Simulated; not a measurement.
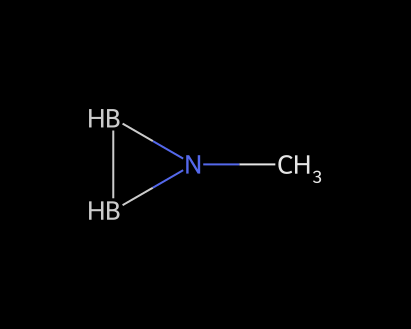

Figure made from data computed with an electronic-structure code.

A structural formula.

> Transcribe the drawing into SMILES.

CN1BB1

> Give the formula, hydrogens included.

CH5B2N.

Cost: a run of the PBE0-D4/def2-TZVP relaxation behind this (9 atoms in its input) took 22 s of wall time on 2 threads of Intel Xeon Platinum 8259CL. The host was shared, and the program was a development build.
